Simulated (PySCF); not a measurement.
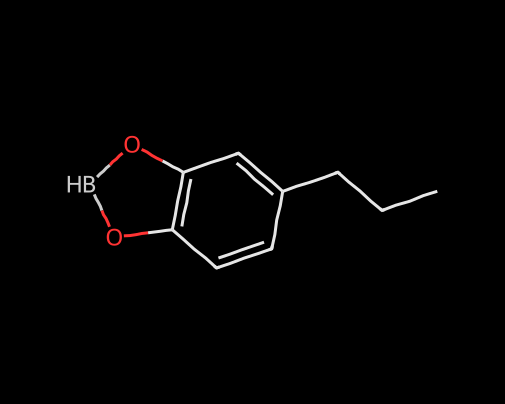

Structural formula above. The geometry was computed by an optimisation with PBE0-D3(BJ)/def2-SVP. No frequency run is at hand to confirm it as a minimum.

What does the molecule look like in three dimensions?

The molecule is C₉H₁₁BO₂. SMILES: `CCCc1ccc2c(c1)OBO2`. Independent rings (smallest set): 1 of 5 members, 1 of 6 members, 1 of them aromatic. Among its groups: B–H bond. This geometry has C1 symmetry. Coordination: 3 C tetrahedral; 6 C trigonal planar; 2 O bent; 1 B trigonal planar.

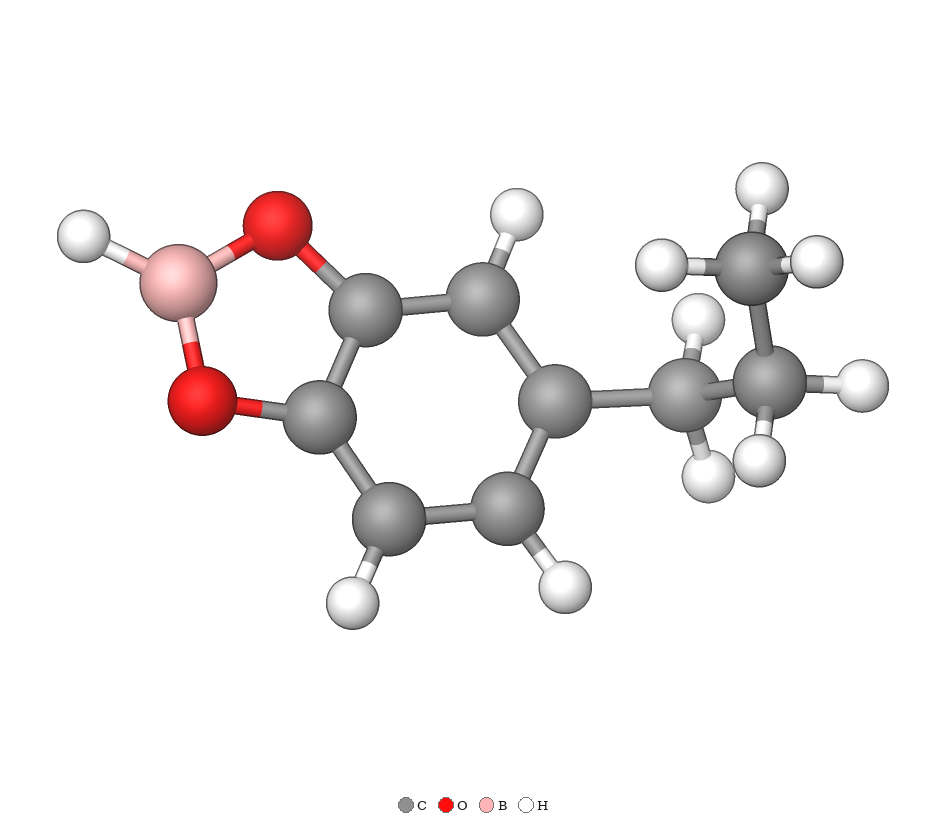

Cost: the PBE0-D3(BJ)/def2-SVP geometry optimisation behind this (23 atoms in its input) took 6.8 min of wall time on one thread (processor not recorded).
